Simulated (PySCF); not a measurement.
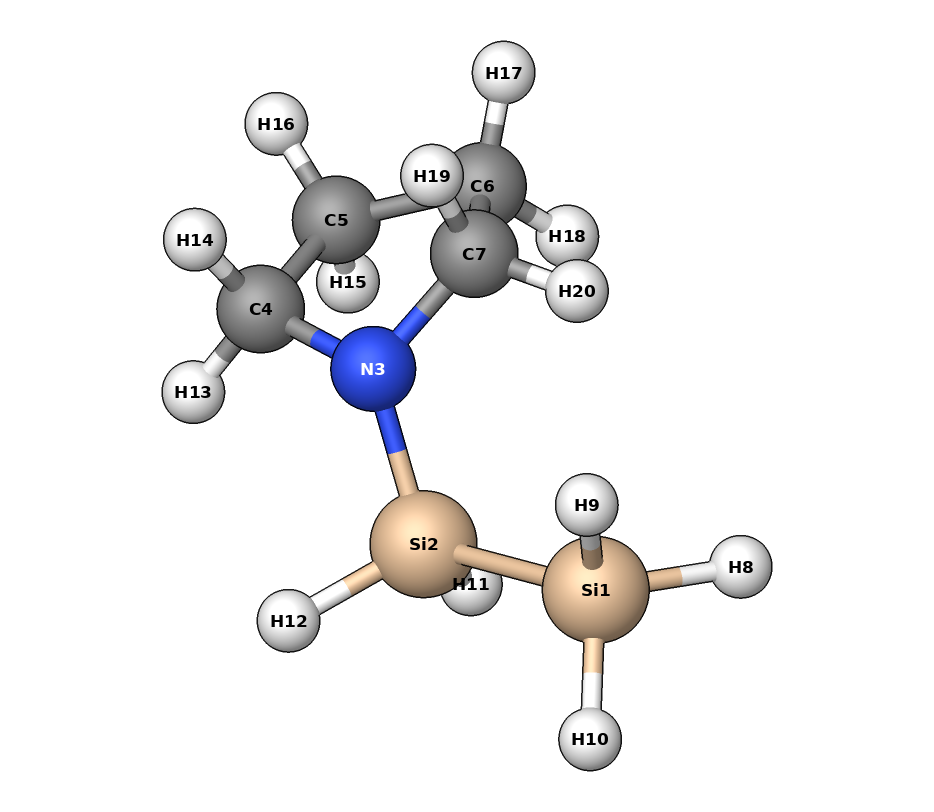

Every bond is drawn as one stick. The geometry was computed by an optimisation with GFN2-xTB. No frequency run is at hand to confirm it as a minimum. Method: PBE0/pcSseg-1 (PySCF 2.14.0).

List the Mayer bond orders of Si1–Si2, Si2–N3, N3–C4, N3–C7, C4–C5, C5–C6, C6–C7 (bonds between heavy atoms, one of each equivalent set).

```tsv
bond	Mayer order	length (Å)
Si1–Si2	0.92	2.298
Si2–N3	0.96	1.722
N3–C4	0.95	1.445
N3–C7	0.96	1.445
C4–C5	1.02	1.539
C5–C6	1.03	1.539
C6–C7	1.02	1.538
```

The geometry is semi-empirical. Around Si such bond lengths and angles can be off by a tenth of an ångström or more and by several degrees, and values that hang on the shape move with them.

Run time: the PBE0/pcSseg-1 NMR shielding run behind this (20 atoms in its input) took 70 s on one thread (processor not recorded).
